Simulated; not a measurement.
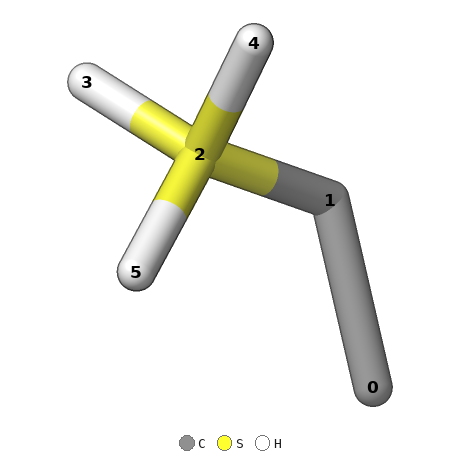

The picture shows the input geometry. Atoms are numbered from 0, in the order of the input.

The calculation was set up as follows.

```yaml
crystal:
  periodic: [false, false, false]
  atoms:
    - {symbol: C, position_ang: [1.321528, -1.094098, 1.356372]}
    - {symbol: C, position_ang: [0.344477, -1.055541, 0.019952]}
    - {symbol: S, position_ang: [-0.278522, 0.287745, -0.260544]}
    - {symbol: H, position_ang: [-1.630030, 0.140900, -0.298799]}
    - {symbol: H, position_ang: [0.067718, 0.672047, -1.518332]}
    - {symbol: H, position_ang: [0.041417, 1.277900, 0.615145]}
basis:
  gaussian: {orbitals: def2-SVPD}
total_charge: -1
hamiltonian: {xc: pbe, dispersion: d4}
relax: {f_tol: 0.03, max_steps: 250}
```

Command:

```sh
dft run in.yaml --threads 2 --pin off --events-out ev --progress --plain --max-ram 4352MiB
```

What the program printed (its end):

```
800 factors; their error is unknown
mean field -12940.07248489 eV, -475.5388927235 hartree, gradient 2.1e-5 eV, S^2 0.000000; 1 other end points of the search recorded, 0 dependent functions left out
the calculation of the forces begins
reference -12940.07253202 eV, -475.5388944557 hartree; 16, 16 occupied and 75, 75 virtual orbitals, 800 factors
Total energy: -12940.20888069 eV, -475.5439051767 hartree
Atom 0 at     1.191012    -2.300334     0.671034 Å, force     0.001189    -0.001036     0.000825 eV/Å
Atom 1 at     0.566545    -1.284374     0.229534 Å, force    -0.001401     0.003708     0.000081 eV/Å
Atom 2 at     0.004386     0.420453     0.196946 Å, force     0.006640    -0.013621     0.004223 eV/Å
Atom 3 at    -1.336927     0.285349    -0.014658 Å, force     0.001659     0.004200    -0.003955 eV/Å
Atom 4 at     0.225794     0.779887    -1.100691 Å, force    -0.005413     0.001963     0.000639 eV/Å
Atom 5 at    -0.784222     2.327972    -0.068372 Å, force    -0.002674     0.004787    -0.001813 eV/Å
Dipole moment:    -0.238266     0.168659    -0.268637 e Å
```

The run behind this (6 atoms in its input) took 20 s (wall time) on 2 threads of Arm Neoverse V2. The host was shared, so the time is rough. The program was a development build.
